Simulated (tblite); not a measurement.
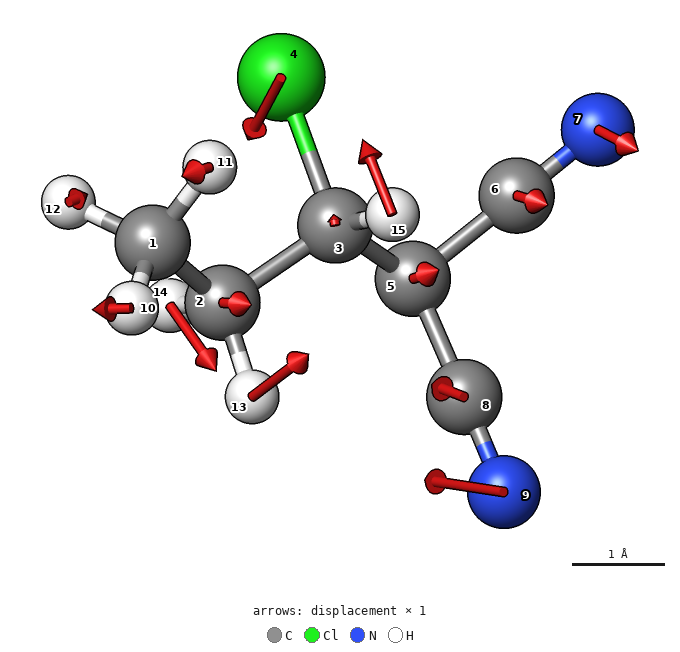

This is a relaxation of C₆H₆ClN₂ (multiplicity 2). The starting structure is drawn; red arrows show the displacements, at their true length. The two geometries are superimposed by the best rigid fit.

The picture is a ball-and-stick view, seen at a tilt.

These are results of GFN2-xTB geometry optimisation, gas phase in tblite, not measurements. 

### What happened in the run?

After 148 geometry steps the energy has fallen by 26.6 kcal/mol. N9 moves most after the best rigid fit: 1.62 Å. By element the largest moves are N 1.62 Å, Cl 1.19 Å, H 1.16 Å, C 0.70 Å. Among the contacts that change: C5–C6 1.465 → 1.387 Å, C5–C8 1.453 → 1.387 Å, C3–Cl4 1.791 → 1.833 Å, C1–H12 1.125 → 1.087 Å. Bond angles that change, for instance: C3–C5–C6 106.8° → 120.5°, C6–C5–C8 106.5° → 118.3°, C3–C5–C8 112.4° → 121.1°. Groups turn about C1–C2 by about 50°. The run took 0.93 s on 1 thread of Arm Neoverse V2, on a shared host.
